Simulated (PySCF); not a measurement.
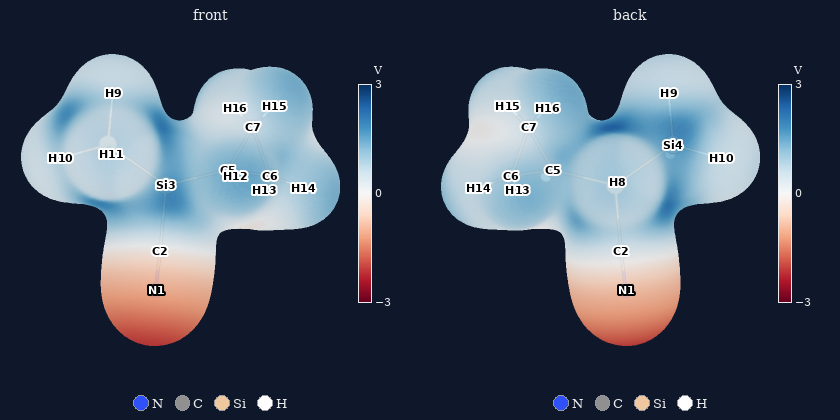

Figure 1: C4H9NSi2. The molecular electrostatic potential painted on the density surface at 0.004 e/bohr³, seen from the front and from behind; the colour scale runs from red (negative) to blue (positive).

Geometry: GFN2-xTB.

Computed with PySCF, PBE0/def2-SVPD, SCF density, gas phase.

```xyz
16

N     1.2267    3.2243   -1.0776
C     0.9143    2.1246   -0.9915
Si    0.4751    0.3101   -0.8426
Si    2.4004   -0.9615   -0.6275
C    -0.6404    0.2093    0.6774
C    -2.1158    0.4770    0.5755
C    -1.6300   -0.9171    0.7882
H    -0.3518    0.0786   -2.0413
H     2.0709   -2.3819   -0.4738
H     3.2571   -0.8307   -1.8062
H     3.1856   -0.5659    0.5435
H    -0.1829    0.5115    1.6139
H    -2.5262    0.7350   -0.3893
H    -2.5997    0.9848    1.3966
H    -1.7832   -1.3751    1.7543
H    -1.7077   -1.6142   -0.0338
```

**Where is the surface potential most negative and most positive?**

The most negative region (about −2.1 V, or −48 kcal/mol for a unit charge) lies over N1, the most positive (about +2.2 V, or +51 kcal/mol for a unit charge) over Si3. N1 is a likely acceptor of a hydrogen bond.

**How polar is the molecule by this calculation?**

Its dipole moment is 4.28 D.

The TDDFT PBE0/def2-SVPD run behind this (16 atoms in its input) took 44 s of wall time on one thread of Arm Neoverse V1, with a peak memory of 0.9 GiB. The host was shared with other jobs, which can slow a run.
